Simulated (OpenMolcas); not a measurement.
# A workflow on C2Cl4F2 (1,1,1,2-Tetrachloro-2,2-difluoroethane)

We compute a single-point energy (singlet C2Cl4F2, HF/ANO-XS-MB), then the vertical excitations (singlet C2Cl4F2, CASSCF(8,8)/ANO-XS-VDZ), then the vertical excitations (singlet C2Cl4F2, CASPT2(8,8)/ANO-XS-VDZ), then the energy (triplet C2Cl4F2, CASPT2(8,8)/ANO-XS-VDZ) of C2Cl4F2. 

The results are computed with OpenMolcas 26.06.

## (1) The system as given

The species is C2Cl4F2 (8 atoms), meant as a singlet with charge 0. As SMILES, `FC(F)(Cl)C(Cl)(Cl)Cl`. Geometry: relaxed at GFN2-xTB.

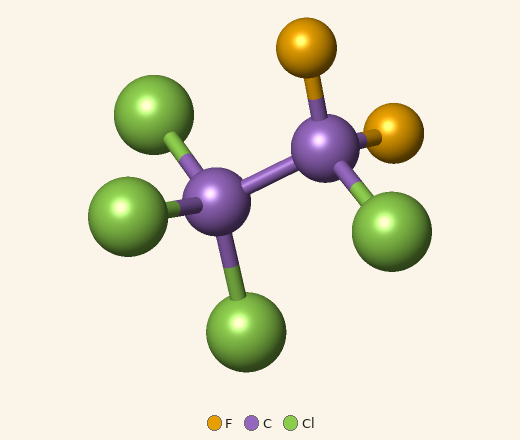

The structure, seen from a chosen angle (fluorine amber, carbon purple, chlorine green).

## (2) A single-point energy at HF/ANO-XS-MB (DKH2) (run 1)

File step1.input:

```
* C2Cl4F2 Hartree-Fock
>>> EXPORT MOLCAS_PRINT=2
&GATEWAY
Coord
8
angstrom
F        1.746740      -0.357100       0.175480
C        0.617330      -0.072840      -0.483400
F        0.855140       1.047660      -1.175070
Cl       0.259040      -1.390750      -1.618050
C       -0.547410       0.133200       0.499700
Cl      -0.133680       1.457630       1.604950
Cl      -2.002120       0.542140      -0.415890
Cl      -0.795040      -1.359950       1.412270
Basis
ANO-XS-MB
Group
NoSym
&SEWARD
Relativistic
R02E00
&SCF
PrOrbitals
1 1
```

The run is started by

```bash
export MOLCAS_MEM=1860
pymolcas step1.input > step1.log
```

The program printed:

```text
--- Start Module: gateway ---
[...]
--- Stop Module: gateway /rc=_RC_ALL_IS_WELL_ ---
--- Start Module: seward ---
[...]
      Basis functions           56
--- Stop Module: seward /rc=_RC_ALL_IS_WELL_ ---
[...]
--- Start Module: scf ---
[...]
       Convergence after  11 Iterations
[...]
::    Total SCF energy                              -2117.7242158710
[...]
      Total spin, S                                     0.0000000000
[...]
      Total electronic charge=   98.000000
      Total            charge=   -0.000000
[...]
      Dipole Moment (debye):
      Origin of the operator (angstrom)=   -0.2138   -0.0615    0.0772
                   X= -1.1491E+00               Y= -5.1057E-01               Z=  2.2605E-01           Total=  1.2776E+00
      Quadrupole Moment (debye*angstrom):
[...]
--- Stop Module: scf /rc=_RC_ALL_IS_WELL_ ---
[...]
```

Run time: 2.5 s. Hardware: 1 thread of Arm Neoverse V2, shared host; peak memory 0.39 GiB.

## (3) The vertical excitations at CASSCF(8,8)/ANO-XS-VDZ (DKH2, RICD fitting, 3 states averaged) (run 2)

File step2.inp:

```
&GATEWAY
  Coord
  8
  angstrom
  F        1.746740      -0.357100       0.175480
  C        0.617330      -0.072840      -0.483400
  F        0.855140       1.047660      -1.175070
  Cl       0.259040      -1.390750      -1.618050
  C       -0.547410       0.133200       0.499700
  Cl      -0.133680       1.457630       1.604950
  Cl      -2.002120       0.542140      -0.415890
  Cl      -0.795040      -1.359950       1.412270
  Basis=ANO-XS-MB
  Group=NoSym

&SEWARD
  Relativistic=R02E00

&RASSCF
  FileOrb=$CurrDir/step1.ScfOrb
  Spin=1
  Nactel=8 0 0
  Inactive=45
  Ras2=8
  CIRoot=3 3 1
  OrbListing=Nothing
>>> COPY $Project.RunFile RUNFIL1
>>> COPY $Project.RasOrb INPORB

&GATEWAY
  Coord
  8
  angstrom
  F        1.746740      -0.357100       0.175480
  C        0.617330      -0.072840      -0.483400
  F        0.855140       1.047660      -1.175070
  Cl       0.259040      -1.390750      -1.618050
  C       -0.547410       0.133200       0.499700
  Cl      -0.133680       1.457630       1.604950
  Cl      -2.002120       0.542140      -0.415890
  Cl      -0.795040      -1.359950       1.412270
  Basis=ANO-XS-VDZ
  Group=NoSym
  RICD

&SEWARD
  Relativistic=R02E00
>>> COPY $Project.RunFile RUNFIL2

&EXPBAS

&RASSCF
  FileOrb=$Project.ExpOrb
  Spin=1
  Nactel=8 0 0
  Inactive=45
  Ras2=8
  CIRoot=3 3 1
  OrbListing=Nothing
  OrbAppear=Compact
```

The run is started by

```bash
export MOLCAS_MEM=1860
pymolcas step2.inp > step2.log
```

The program printed:

```text
--- Start Module: gateway ---
[...]
      Basis functions           56
[...]
      Number of active orbitals                  8
[...]
      Spin quantum number                      0.0
[...]
      Active orbitals                            8
[...]
      Number of CSFs                          1764
[...]
      Number of root(s) required                 3
[...]
      Convergence after 89 iterations
[...]
      Natural orbitals and occupation numbers for root  1
      sym 1:   1.998355   1.961964   1.997278   1.967428   0.002928   0.037744   0.034210   0.000092
      Natural orbitals and occupation numbers for root  2
      sym 1:   1.092306   1.965076   1.903502   1.969322   0.122547   0.911093   0.035046   0.001107
      Natural orbitals and occupation numbers for root  3
      sym 1:   1.133847   1.965705   1.863308   1.985782   0.136934   0.877071   0.036007   0.001347
      ************************************************************************************************************************
      *                                                    Final results                                                     *
[...]
::    RASSCF root number  1 Total energy:  -2117.76138461
::    RASSCF root number  2 Total energy:  -2117.50962497
::    RASSCF root number  3 Total energy:  -2117.49393850
[...]
      Basis functions           88
[...]
      Convergence after 34 iterations
[...]
::    RASSCF root number  1 Total energy:  -2118.14324037
::    RASSCF root number  2 Total energy:  -2117.87356834
::    RASSCF root number  3 Total energy:  -2117.85938979
[...]
      Dipole Moment (debye):
      Origin of the operator (angstrom)=   -0.2138   -0.0615    0.0772
                   X= -7.9089E-01               Y= -6.4275E-01               Z=  1.8398E+00           Total=  2.1032E+00
      Quadrupole Moment (debye*angstrom):
[...]
```

Run time: 22 s. Hardware: 1 thread of Arm Neoverse V2, shared host; peak memory 0.39 GiB.

The roots found:

| excited state | energy (eV) |
| --- | --- |
| 1 | 7.338 |
| 2 | 7.724 |

Run 3 isn't shown in full; the table further down has it.

## (4) The triplet: a single-point energy at CASPT2(8,8)/ANO-XS-VDZ (DKH2, RICD fitting, ipea shift 0.25 Eh, pt2 variant SS) (run 4)

File step4.input:

```
>>> EXPORT MOLCAS_PRINT=2

&gateway
  coord
  8
  angstrom
  F        1.746740      -0.357100       0.175480
  C        0.617330      -0.072840      -0.483400
  F        0.855140       1.047660      -1.175070
  Cl       0.259040      -1.390750      -1.618050
  C       -0.547410       0.133200       0.499700
  Cl      -0.133680       1.457630       1.604950
  Cl      -2.002120       0.542140      -0.415890
  Cl      -0.795040      -1.359950       1.412270
  basis
  ANO-XS-VDZ
  group
  NoSym
  ricd

&seward
  relativistic
  R02E00

&rasscf
  fileorb
  $CurrDir/step2.RasOrb
  spin
  3
  nactel
  8 0 0
  inactive
  45
  ras2
  8
  orblisting
  Nothing
  orbappear
  Compact

&caspt2
  imaginary
  0.2

&rassi
  nrofjobiphs
  1 all
  iphnames
  JOBMIX
  ejob
```

The run is started by

```bash
export MOLCAS_MEM=1860
pymolcas step4.input > step4.log
```

The program printed:

```text
--- Start Module: gateway ---
[...]
--- Stop Module: gateway /rc=_RC_ALL_IS_WELL_ ---
[...]
      Basis functions           88
[...]
      Number of active orbitals                  8
[...]
      Spin quantum number                      1.0
[...]
      Active orbitals                            8
[...]
      Number of CSFs                          2352
[...]
      Number of root(s) required                 1
[...]
      Convergence after 68 iterations
[...]
      printout of CI-coefficients larger than  0.05 for root  1
      energy=   -2117.927770
      conf/sym  11111111     Coeff  Weight
            13  u222u000   0.97757 0.95564
           222  u220u200   0.08324 0.00693
           443  uu2duud0  -0.07273 0.00529
           612  u022u020   0.07749 0.00600
      Natural orbitals and occupation numbers for root  1
      sym 1:   1.001906   1.964175   1.990234   1.967248   0.998117   0.035692   0.034097   0.008530
      ************************************************************************************************************************
      *                                                    Final results                                                     *
[...]
::    RASSCF root number  1 Total energy:  -2117.92776966
[...]
      Total electronic charge=   98.000000
      Total            charge=   -0.000000
[...]
--- Start Module: caspt2 ---
[...]
      E2 (Variational):          -0.5169492912
      Total energy:           -2118.4447189476
[...]
      Reference weight:           0.85502
[...]
::    CASPT2 Root  1     Total energy:  -2118.44471895
[...]
::    RASSI State    1     Total energy:   -2118.44471894755770
[...]
  SPIN-FREE ENERGIES:
  (Shifted by EMIN (a.u.) =      -2118.4447189476)
 SF State       Relative EMIN(au)   Rel lowest level(eV)    D:o, cm**(-1)
     1             0.0000000000        0.0000000000              0.0000
[...]
```

It took 18 s on 1 thread of Arm Neoverse V2, shared host; peak memory 0.083 GiB.

## (5) The series

| run | level | integral approximation | task | partner | energy (Eh) | dipole moment (D) of the reference | wall time |
| --- | --- | --- | --- | --- | --- | --- | --- |
| 1 | HF/ANO-XS-MB (DKH2) | none | energy | base | -2117.724216 | 1.28 | 2.5 s |
| 2 | CASSCF(8,8)/ANO-XS-VDZ (DKH2, RICD fitting, 3 states averaged) | RICD | excited | base | -2118.143240 | 1.66 | 22 s |
| 3 | CASPT2(8,8)/ANO-XS-VDZ (DKH2, RICD fitting, ipea shift 0.25 Eh, pt2 variant MS, 3 states averaged) | RICD | excited | base | -2118.695336 | 1.66 | 13 s |
| 4 | CASPT2(8,8)/ANO-XS-VDZ (DKH2, RICD fitting, ipea shift 0.25 Eh, pt2 variant SS) | RICD | energy | triplet | -2118.444719 | 2.48 | 18 s |

## (6) What came out

| quantity | value |
| --- | --- |
| triplet: total energy | -2118.44472 Eh |
| triplet: dipole moment (CASSCF density) | 2.48 D |

**Reading.** In run 1 the basis is minimal, so the values are rough. All runs together took 56 s, the longest 22 s.
